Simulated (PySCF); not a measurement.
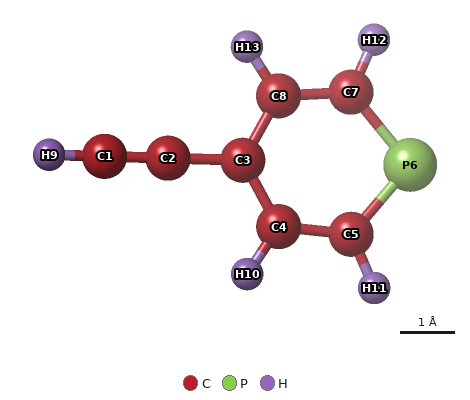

*The structure (ball-and-stick view, seen at a tilt; atoms are numbered from 1 in the order of the input).*

## C7H5P: excited-state calculation

The run: excited-state calculation of C7H5P. Method and program: TDA CAM-B3LYP/Sadlej pVTZ, vertical, gas phase, core orbitals frozen in the response (PySCF 2.14.0).

The geometry comes from this level: GFN2-xTB. It belongs to a series of runs on one base structure; here: CAM-B3LYP/Sadlej pVTZ; 25 states, TDA; conv 1e-08; level_shift 0.3.

Log:
```
final grid: 117248 points
cycle   1  E = -610.8460835863  dE =  1.660e+00  |g| = 4.026e-01  |ddm| = 1.133e+02
cycle   2  E = -610.8976302457  dE = -5.155e-02  |g| = 1.712e-01  |ddm| = 2.068e+01
cycle   3  E = -610.9064646447  dE = -8.834e-03  |g| = 5.955e-02  |ddm| = 6.414e+00
cycle   4  E = -610.9078201157  dE = -1.355e-03  |g| = 2.409e-02  |ddm| = 1.462e+00
cycle   5  E = -610.9081313680  dE = -3.113e-04  |g| = 9.440e-03  |ddm| = 6.887e-01
cycle   6  E = -610.9082133831  dE = -8.202e-05  |g| = 4.782e-03  |ddm| = 3.081e-01
cycle   7  E = -610.9082429905  dE = -2.961e-05  |g| = 2.566e-03  |ddm| = 1.852e-01
cycle   8  E = -610.9082533619  dE = -1.037e-05  |g| = 1.510e-03  |ddm| = 8.566e-02
cycle   9  E = -610.9082571918  dE = -3.830e-06  |g| = 9.175e-04  |ddm| = 4.051e-02
cycle  10  E = -610.9082584807  dE = -1.289e-06  |g| = 5.601e-04  |ddm| = 2.014e-02
cycle  11  E = -610.9082589027  dE = -4.220e-07  |g| = 3.523e-04  |ddm| = 8.584e-03
cycle  12  E = -610.9082590322  dE = -1.295e-07  |g| = 2.051e-04  |ddm| = 3.190e-03
cycle  13  E = -610.9082590706  dE = -3.842e-08  |g| = 1.159e-04  |ddm| = 2.754e-03
cycle  14  E = -610.9082590814  dE = -1.078e-08  |g| = 6.157e-05  |ddm| = 8.669e-04
cycle  15  E = -610.9082590842  dE = -2.888e-09  |g| = 3.435e-05  |ddm| = 4.578e-04
level shift removed, Fock matrix diagonalised once more
converged SCF energy = -610.9082590842

Static polarisability (au): isotropic 111.989, principal 64.083 100.698 171.187

Singlet excitations
state   eV       nm        f      main configurations
  1   4.7191    262.7   0.00160   H->L+1 0.55, H-1->L 0.42
  2   4.8022    258.2   0.54643   H->L 0.88
  3   5.0020    247.9   0.02348   H-2->L 0.96
  4   5.3335    232.5   0.00000   H-3->L 0.88
  5   5.8066    213.5   0.00000   H-2->L+1 0.97
  6   6.0170    206.1   0.03173   H->L+2 0.90
  7   6.1644    201.1   0.26127   H-1->L 0.49, H->L+1 0.36
  8   6.1764    200.7   0.00200   H->L+9 0.36, H-5->L 0.18, H->L+3 0.13
  9   6.2512    198.3   0.00001   H-5->L 0.76, H->L+9 0.08
 10   6.3661    194.8   0.01618   H-4->L 0.61, H-1->L+1 0.10
 11   6.5980    187.9   0.00000   H->L+3 0.70
 12   6.6335    186.9   0.00160   H->L+4 0.84
 13   6.8405    181.3   0.00001   H->L+6 0.65, H->L+9 0.10
 14   6.8457    181.1   0.00233   H-3->L+1 0.70, H-5->L+1 0.28
 15   6.9373    178.7   0.28859   H->L+7 0.68, H-1->L+1 0.24
 16   7.0967    174.7   0.00153   H->L+5 0.48, H->L+8 0.32
 17   7.1156    174.2   0.38971   H-1->L+1 0.30, H-4->L 0.23, H->L+11 0.23
 18   7.1518    173.4   0.00021   H-1->L+2 0.80
 19   7.1766    172.8   0.02888   H->L+8 0.41, H->L+5 0.37
 20   7.3178    169.4   0.17352   H-2->L+2 0.60, H-2->L+4 0.16
 21   7.3203    169.4   0.00172   H-5->L+1 0.64, H-3->L+1 0.26
 22   7.3691    168.2   0.22233   H-1->L+1 0.18, H->L+15 0.16, H->L+11 0.14
 23   7.3975    167.6   0.00002   H-4->L+1 0.65, H-2->L+3 0.11, H-2->L+6 0.09
 24   7.4673    166.0   0.05130   H-3->L+2 0.64, H-3->L+4 0.22
 25   7.5670    163.8   0.01035   H-1->L+3 0.40, H->L+10 0.35

Triplet excitations (Tamm-Dancoff, eV): 2.8094 4.0335 4.1181 4.3991 4.5664
```

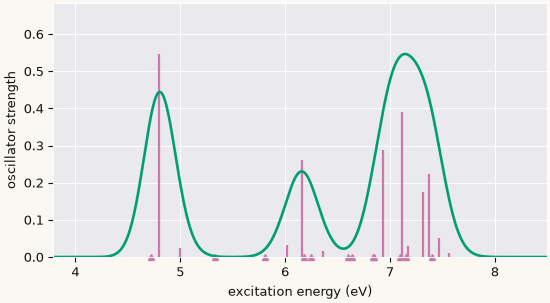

*Computed excitations as sticks (degenerate states added up, dark ones marked on the axis), with a Gaussian envelope of 0.35 eV full width at half maximum, scaled to the tallest.*

Of the 25 states the lowest lies at 4.72 eV (f = 0.002); the strongest line is at 4.80 eV, or 258 nm (f = 0.546).

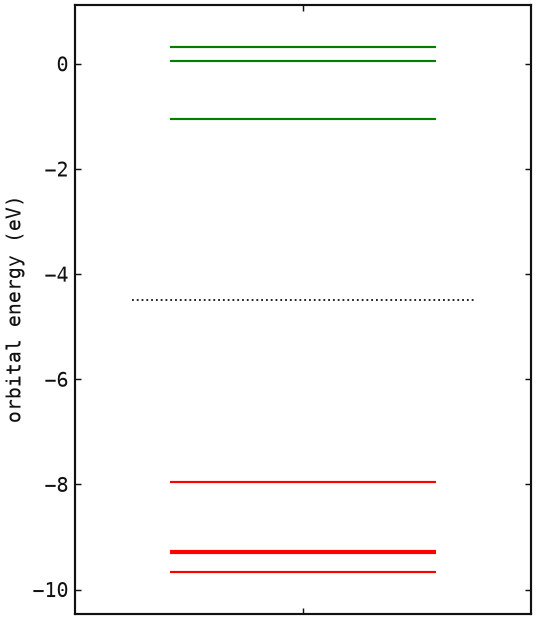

*Orbital energies near the frontier; the dotted line parts filled from empty levels, and levels within 0.02 eV of each other stand side by side.*

Highest filled −7.95 eV, lowest empty −1.05 eV, 6.90 eV apart.

This output came from the following input.

Input file:
```
{"job": {"kind": "uv", "xc": "CAM-B3LYP", "basis": "Sadlej pVTZ", "nstates": 25, "ntriplets": 5, "tda": true, "scf": {"conv": 1e-08, "level_shift": 0.3}}, "charge": 0, "multiplicity": 1}
C      3.022665    -0.426914    -0.414482
C      1.844348    -0.259375    -0.253618
C      0.456010    -0.063455    -0.063732
C     -0.075579     1.218135    -0.224702
C     -1.409332     1.510555    -0.063084
P     -2.652272     0.372413     0.357204
C     -1.697778    -1.073301     0.482745
C     -0.340591    -1.158182     0.279710
H      4.052066    -0.572960    -0.554257
H      0.608877     2.014787    -0.489578
H     -1.728550     2.535805    -0.207716
H     -2.232491    -1.978365     0.745176
H      0.148237    -2.118655     0.388606
```

The first line tells a small driver script what to run in PySCF; the rest is the geometry in Å.

Launch command:
```bash
OMP_NUM_THREADS=1 python <driver script> task.json out
```

Key numbers:

- outcome: converged
- total energy: −610.908259 hartree
- HOMO: −7.95 eV
- LUMO: −1.05 eV
- dipole moment: 1.02 D
- mean polarisability: 111.99 a.u.
- lowest singlet excitation: 4.72 eV
- hardware: 1 CPU thread, shared host
- wall time: 2.4 min
- peak memory: 1.1 GiB

Notes:

Settings noted for this run: CAM-B3LYP/Sadlej pVTZ; 25 states, TDA; conv 1e-08; level_shift 0.3.

Hardware used: one thread of Arm Neoverse N1. The machine was shared with other jobs.
